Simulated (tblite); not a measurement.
# C4H10BSi: frequency calculation

The run: frequency calculation of C4H10BSi, multiplicity 2, SMILES BC[SiH2]C[C]=C. Method and program: GFN2-xTB harmonic vibrations, gas phase (tblite 0.8.0).

It belongs to a series of runs on one base structure; here: H removed from sp2 C.

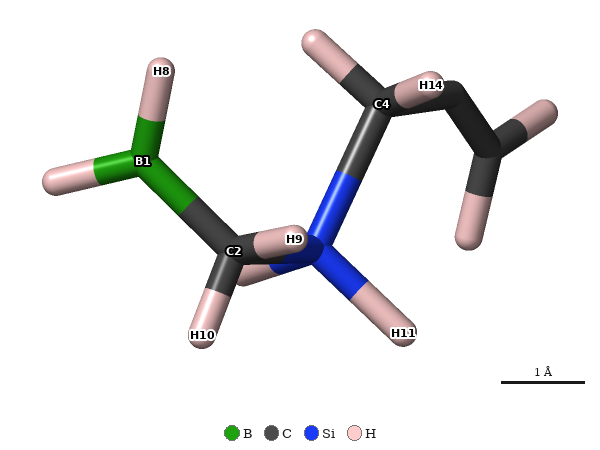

Fig. 1: The structure (stick view, seen at a tilt; atoms are numbered from 1 in the order of the input). Bond lengths as drawn: B–C 1.55 Å, B–H 1.17 Å, C–C 1.30 to 1.44 Å, C–H 1.08 to 1.09 Å, C–Si 1.92 to 1.94 Å and H–Si 1.47 Å.

## Summary

```tsv
quantity	value
outcome	converged
total energy	−448.5067 eV
zero-point energy	74.0470 kcal/mol
hardware	1 CPU thread, shared host
peak memory	0.18 GiB
```

## Input file
```
{"job": {"kind": "ir", "xc": "GFN2-xTB", "basis": "xTB"}, "charge": 0, "multiplicity": 2}
B      2.554521    -0.306220     0.972662
C      1.982437     0.711863    -0.039613
Si     0.220145     0.150104    -0.556383
C     -0.912705     0.075027     1.014690
C     -2.289540    -0.250089     0.747460
C     -3.110327    -0.519805    -0.217505
H      3.128604    -1.254155     0.595088
H      2.388686    -0.159027     2.123025
H      1.883295     1.721546     0.357022
H      2.549132     0.773574    -0.966559
H     -0.322307     1.145790    -1.492374
H      0.238738    -1.171248    -1.193918
H     -0.489051    -0.664898     1.699733
H     -0.862420     1.041851     1.523759
H     -2.811345    -0.557289    -1.268837
H     -4.155461    -0.728078    -0.042178
```

The first line tells a small driver script what to run in tblite; the rest is the geometry in Å.

Run as:
```bash
OMP_NUM_THREADS=1 python <driver script> task.json out
```

## The program's output
```
mode    cm-1     km/mol
  1      39.5      0.42
  2      57.6      0.87
  3     107.8      0.30
  4     136.0      4.46
  5     149.7      0.68
  6     204.1      3.81
  7     248.9      1.38
  8     371.3      8.38
  9     422.6      9.71
 10     460.1     36.02
 11     564.3      2.62
 12     626.6     49.73
 13     673.7     51.77
 14     682.8      2.15
 15     707.6    203.83
 16     770.8     55.86
 17     780.5    195.76
 18     839.6    249.50
 19     858.1     10.45
 20     883.9    109.37
 21     947.7     11.96
 22    1014.9     14.98
 23    1024.2     38.05
 24    1081.0     27.90
 25    1084.1     99.72
 26    1109.8      6.91
 27    1179.2     18.94
 28    1217.1    131.65
 29    1385.6      2.40
 30    1426.7      3.20
 31    1471.5      0.50
 32    1803.7    101.16
 33    2207.7    359.22
 34    2235.7    237.81
 35    2622.9    126.85
 36    2650.9    153.85
 37    2836.7     41.61
 38    2928.6     29.47
 39    2944.1     32.12
 40    2986.2     45.45
 41    3000.0     28.91
 42    3052.9     30.33
```

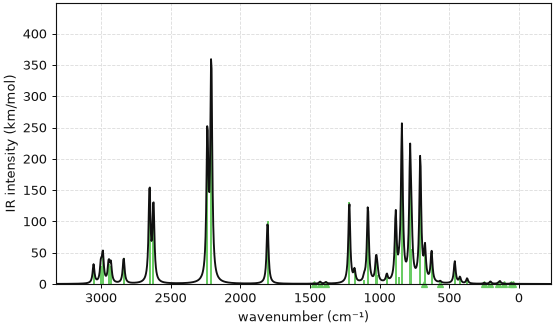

Fig. 2: Harmonic infrared spectrum, unscaled: sticks (degenerate modes added up, dark ones marked on the axis) with a Lorentzian envelope of 16 cm⁻¹ full width, scaled to the tallest stick. 42 modes from 40 to 3053 cm⁻¹, none imaginary. The strongest line is at 2208 cm⁻¹ (359 km/mol).

Time and hardware: the GFN2-xTB harmonic vibrations run behind this (16 atoms in its input) took 0.4 s of wall time on one thread of Arm Neoverse V2. The machine was shared with other jobs, which can slow a run.
